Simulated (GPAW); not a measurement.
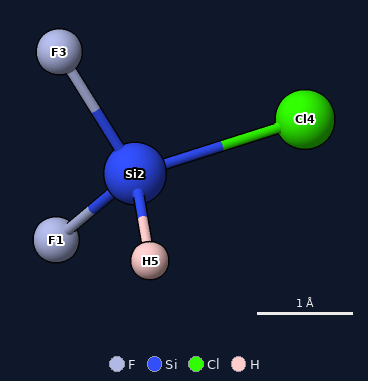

*The structure as given in the input (ball-and-stick view, seen at a tilt; atoms are numbered from 1 in the order of the input).*

Bond lengths as drawn: Cl–Si 2.02 Å, F–Si 1.58 Å and H–Si 1.46 Å.

## Run report: SiHClF₂, property calculation

The run: property calculation of SiHClF₂. Method and program: revPBE/real-space grid, scalar-relativistic datasets (GPAW 26.7.0).

The geometry comes from this level: PBE0-D4/def2-TZVP.

Input file (calc.py)
```python
import numpy as np
from ase.io.zmatrix import parse_zmatrix
from ase.units import Debye
from gpaw import GPAW

zmat = """
F
Si 1 r2
F 2 r3 1 a3
Cl 2 r4 1 a4 3 d4
H 2 r5 1 a5 3 d5
"""
values = dict(r2=1.576802, r3=1.576808, a3=107.62905, r4=2.018086, a4=109.00588, d4=-118.09049, r5=1.46471, a5=109.81858, d5=119.51064)
atoms = parse_zmatrix(zmat, defs=values)
atoms.center(vacuum=4.5)

dft = GPAW(mode='fd', symmetry='off', maxiter=100, h=0.18, xc='revPBE', txt='-')
atoms.calc = dft

energy = atoms.get_potential_energy()
print(f'Energy = {energy:.5f} eV')
forces = atoms.get_forces()
print('Forces (eV/Ang)')
for symbol, f in zip(atoms.symbols, forces):
    print(f'{symbol:2} {f[0]:9.4f} {f[1]:9.4f} {f[2]:9.4f}')
dipole = atoms.get_dipole_moment() / Debye
print(f'Dipole: {np.linalg.norm(dipole):.3f} D')
homo, lumo = dft.get_homo_lumo()
print(f'HOMO: {homo:.3f} eV')
print(f'LUMO: {lumo:.3f} eV')
print(f'Gap = {lumo - homo:.3f} eV')
```

Hardware: 1 thread of Arm Neoverse V1, 24 GiB of memory available, shared host.

Launched with:
```bash
python calc.py
```

The program's output
```
__  _  _
 | _ |_)|_||  |
 |__||  | ||/\| - 26.7.0

units:  Angstrom and eV
cores:  1
OpenMP: False

Versions:
  Python: 3.12.14
  ASE:    3.29.0
  Numpy:  2.5.5
  Scipy:  1.18.1
  Libxc:  7.0.0

        _gpaw.cpython-312-aarch64-linux-gnu.so

Input parameters:
  mode=FD(),
  h=0.18,
  maxiter=100,
  symmetry=Symmetry(point_group=False, time_reversal=False),
  xc=XC(name='revPBE')

Diagonalizing LCAO Hamiltonian
Converting LCAO to fd mode
        .---------------------------.
       /|                           |
      / |                           |
     /  |                           |
    /   |                           |
   /    |                           |
  /     |                           |
 *      |                           |
 |      |                           |
 |      |                           |
 |      |           H F             |
 |      |       F  Si               |
 |      |                           |
 |      |                           |
 |      |            Cl             |
 |      .---------------------------.
 |     /                           /
 |    /                           /
 |   /                           /
 |  /                           /
 | /                           /
 |/                           /
 *---------------------------*

Atoms  # Å, Bohr magnetons
|   | symbol |        x |        y |        z |    initial magnetic moments |
|---|--------|----------|----------|----------|-----------------------------|
| 0 |      F | 4.500000 | 5.398444 | 6.183309 | ( 0.0000,  0.0000,  0.0000) |
| 1 |     Si | 6.076802 | 5.398444 | 6.183309 | ( 0.0000,  0.0000,  0.0000) |
| 2 |      F | 6.554343 | 6.901201 | 6.183309 | ( 0.0000,  0.0000,  0.0000) |
| 3 |     Cl | 6.734022 | 4.500000 | 4.500000 | ( 0.0000,  0.0000,  0.0000) |
| 4 |      H | 6.573402 | 4.719683 | 7.382496 | ( 0.0000,  0.0000,  0.0000) |

Unit cell  # Å
| periodic |         x |         y |         z |   lengths |    angles |
|----------|-----------|-----------|-----------|-----------|-----------|
|       no | 11.234022 |  0.000000 |  0.000000 | 11.234022 | 90.000000 |
|       no |  0.000000 | 11.401201 |  0.000000 | 11.401201 | 90.000000 |
|       no |  0.000000 |  0.000000 | 11.882496 | 11.882496 | 90.000000 |

Number of symmetries: 1
Symmetry operations  # r_c * U_cc + t_c -> r_c
|   | kind |            matrix            |
|---|------|------------------------------|
| 0 |  E   |  1, 0, 0,  0, 1, 0,  0, 0, 1 |

BZ-sampling:
  Number of BZ points: 1
  Number of IBZ points: 1

  Monkhorst-Pack size: [1, 1, 1]
  Monkhorst-Pack shift: [0, 0, 0]

K-points  # in reciprocal-cell coordinates
|   |                                coordinates |     weight |
|---|--------------------------------------------|------------|
| 0 | (  0.00000000,   0.00000000,   0.00000000) | 1.00000000 |

Uniform wave function grid shape: (np.int64(63), np.int64(63), np.int64(67))
Spin-components: 1 (collinear spins)
Bands:           17
Projectors:      23
Spin-degeneracy: 2
Datatype:        float64

  Storage: CPU
  Wave functions: 36_165_528 bytes (36_165_528 per core)

Parallelization:
  kpt:    1
  domain: 1
  band:   1

Density:
  Valence electrons: 26.0
  Components: 1
  Grid points: [64 64 68]
  Charge: 0.0  # |e|

Potential:
  Grid points: [64 64 68]

species:
  F:
    name:    Fluorine
    Z:       9.0
    valence: 7
    core:    2
    charge:  0.0  # [|e|]
    file:    F.revPBE.gz
    compensation charges:
      type: gauss
      rc: 0.20  # [Å]
      lmax: 2
    cutoffs:
      filter: 1.14  # [Å]
      core: 0.74  # [Å]
    projectors
    | kind |    occ | energy [eV] | rcut [Å] |
    |------|--------|-------------|----------|
    |   2s |  2.000 |     -29.933 |    0.635 |
    |   2p |  5.000 |     -11.043 |    0.635 |
    |    s |        |      -2.721 |    0.635 |
    |    p |        |      16.168 |    0.635 |
    |    d |        |       0.000 |    0.635 |

    Using partial waves for F as LCAO basis

  Si:
    name:    Silicon
    Z:       14.0
    valence: 4
    core:    10
    charge:  0.0  # [|e|]
    file:    Si.revPBE.gz
    compensation charges:
      type: gauss
      rc: 0.33  # [Å]
      lmax: 2
    cutoffs:
      filter: 1.86  # [Å]
      core: 2.06  # [Å]
    projectors
    | kind |    occ | energy [eV] | rcut [Å] |
    |------|--------|-------------|----------|
    |   3s |  2.000 |     -10.782 |    1.058 |
    |   3p |  2.000 |      -4.060 |    1.058 |
    |    s |        |      16.430 |    1.058 |
    |    p |        |      23.151 |    1.058 |
    |    d |        |       0.000 |    1.058 |

    Using partial waves for Si as LCAO basis

  Cl:
    name:    Chlorine
    Z:       17.0
    valence: 7
    core:    10
    charge:  0.0  # [|e|]
    file:    Cl.revPBE.gz
    compensation charges:
      type: gauss
      rc: 0.25  # [Å]
      lmax: 2
    cutoffs:
      filter: 1.40  # [Å]
      core: 1.49  # [Å]
    projectors
    | kind |    occ | energy [eV] | rcut [Å] |
    |------|--------|-------------|----------|
    |   3s |  2.000 |     -20.668 |    0.794 |
    |   3p |  5.000 |      -8.559 |    0.794 |
    |    s |        |       6.544 |    0.794 |
    |    p |        |      18.652 |    0.794 |
    |    d |        |       0.000 |    0.794 |

    Using partial waves for Cl as LCAO basis

  H:
    name:    Hydrogen
    Z:       1.0
    valence: 1
    core:    0
    charge:  0.0  # [|e|]
    file:    H.revPBE.gz
    compensation charges:
      type: gauss
      rc: 0.15  # [Å]
      lmax: 2
    cutoffs:
      filter: 0.85  # [Å]
      core: 0.53  # [Å]
    projectors
    | kind |    occ | energy [eV] | rcut [Å] |
    |------|--------|-------------|----------|
    |   1s |  1.000 |      -6.547 |    0.476 |
    |    s |        |      20.664 |    0.476 |
    |    p |        |       0.000 |    0.476 |

    Using partial waves for H as LCAO basis

Reference energy: -25890.999423  # eV

eigensolver:
  PPCG
  Converge bands: occupied
  niter=2

density mixing:
  MSR1-Mixer
  Pratt-step length: 0.05
  Maximum mixing coefficient: 0.75
  Old densities: 10
  SVD Regularization: 0.005
  Good broyden scale: 1.0
  Trust region scale: 1.0
  Backstep threshold: 4.0
  History deletion threshold: 6.0
  Fourier metric: weight=20.0, sigma=0.015

occupation numbers:
  # Zero width

FastPoissonSolver using
    Stencil: 6*3+1=19 point O(h^6) finite-difference Laplacian
    FFT axes: []
    FST axes: [np.int64(0), np.int64(1), np.int64(2)]

xc functional:
  name: revPBE with 2 nearest neighbor stencil
interpolation: tri-quintic # 5. degree polynomial

Initialization done in: 2.154 s

convergence criteria:
- Maximum [total energy] change in last 3 cyles: 0.0005 eV / valence electron
- Maximum integral of absolute [dens]ity change: 0.0001 electrons / valence electron
- Maximum integral of absolute [eigenst]ate change: 4e-08 eV^2 / valence electron
maximum number of iterations: 100

SCF iterations
|iter     |     time |      energy | eigst |  dens |
|---------|----------|-------------|-------|-------|
|iter:   1| 00:00:03 |  -24.211586 | +0.98 |       |
|iter:   2| 00:00:05 |  -24.000292 | -0.20 | -0.94 |
|iter:   3| 00:00:06 |  -23.032465 | +0.20 | -0.98 |
|iter:   4| 00:00:08 |  -23.027029 | -0.63 | -1.45 |
|iter:   5| 00:00:09 |  -23.031733c| -1.54 | -1.83 |
|iter:   6| 00:00:11 |  -23.033412c| -2.28 | -2.36 |
|iter:   7| 00:00:12 |  -23.033530c| -3.08 | -2.91 |
|iter:   8| 00:00:14 |  -23.033559c| -3.97 | -3.39 |
|iter:   9| 00:00:15 |  -23.033559c| -4.69 | -3.91 |
|iter:  10| 00:00:17 |  -23.033560c| -5.29 | -4.17c|
|iter:  11| 00:00:18 |  -23.033560c| -5.84 | -4.57c|
|iter:  12| 00:00:20 |  -23.033560c| -6.62 | -5.03c|
|iter:  13| 00:00:21 |  -23.033560c| -7.17 | -5.23c|
|iter:  14| 00:00:23 |  -23.033560c| -7.87c| -5.74c|

Converged in 14 steps
SCF loop duration: 20.860 s (1.490 s/step)
Energy contributions relative to reference atoms: (reference = -25890.999423)

Energy contributions:
  Kinetic:          30.657098
  Coulomb:         -31.271206
  Zero:              0.488842
  External:          0.000000
  Xc:              -22.908294
  Entropy:           0.000000
  Spinorbit:         0.000000
  ----------------------------
  Free energy:     -23.033560
  Extrapolated:    -23.033560

dipole moment: (0.108955, -0.148817, 0.134479)  # |e|*Ang

Fermi level: -4.513
Eigenvalues  # (at kpt = [0.000, 0.000, 0.000])
| band index |      eig [eV] | occ [0-2] |
|------------|---------------|-----------|
|          0 |       -30.770 |     2.000 |
|        ... |               |           |
|          5 |       -12.018 |     2.000 |
|          6 |       -11.854 |     2.000 |
|          7 |       -10.821 |     2.000 |
|          8 |       -10.687 |     2.000 |
|          9 |       -10.488 |     2.000 |
|         10 |        -9.342 |     2.000 |
|         11 |        -8.590 |     2.000 |
|         12 |        -8.531 |     2.000 |
|         13 |        -0.496 |     0.000 |
|         14 |        -0.481 |     0.000 |
|         15 |        -0.386 |     0.000 |
|         16 |         0.099 |     0.000 |

Gap: 8.035 eV
Transition (v -> c):
  (s=0, k=0, n=12, [0.00, 0.00, 0.00]) -> (s=0, k=0, n=13, [0.00, 0.00, 0.00])
No difference between direct/indirect transitions
vacuum-level: 0.000  # V
Energy = -23.03356 eV

Forces  # eV/Ang
|        x |        y |        z |
|----------|----------|----------|
| -1.37512 |  0.12593 | -0.03359 |  # F    0
|  0.65306 | -0.89575 |  0.23785 |  # Si   1
|  0.46216 |  1.16576 | -0.02290 |  # F    2
|  0.16908 | -0.28438 | -0.49147 |  # Cl   3
|  0.07758 | -0.11185 |  0.20182 |  # H    4

Force computation time: 0.087  # s
Forces (eV/Ang)
F    -1.3751    0.1259   -0.0336
Si    0.6531   -0.8958    0.2378
F     0.4622    1.1658   -0.0229
Cl    0.1691   -0.2844   -0.4915
H     0.0776   -0.1118    0.2018
Dipole: 1.096 D
HOMO: -8.531 eV
LUMO: -0.496 eV
Gap = 8.035 eV
```

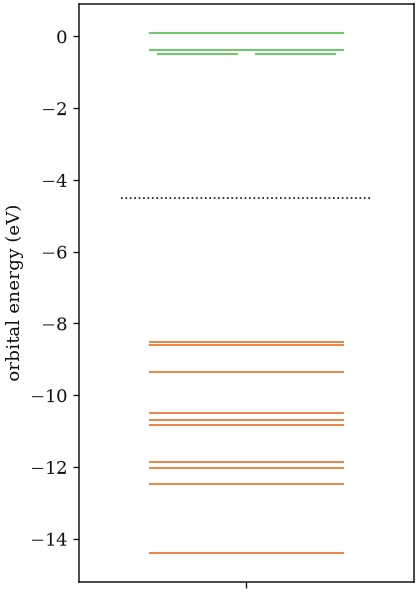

*Orbital energies near the frontier; the dotted line parts filled from empty levels, and levels within 0.02 eV of each other stand side by side.*

Highest filled −8.53 eV, lowest empty −0.50 eV, 8.03 eV apart.

Results in brief

```csv
quantity,value
outcome,converged
energy relative to the program's reference atoms,−23.0336 eV
largest force,1.381 eV/Å
HOMO,−8.53 eV
LUMO,−0.50 eV
dipole moment,1.10 D
wall time,24 s
peak memory,0.76 GiB
```
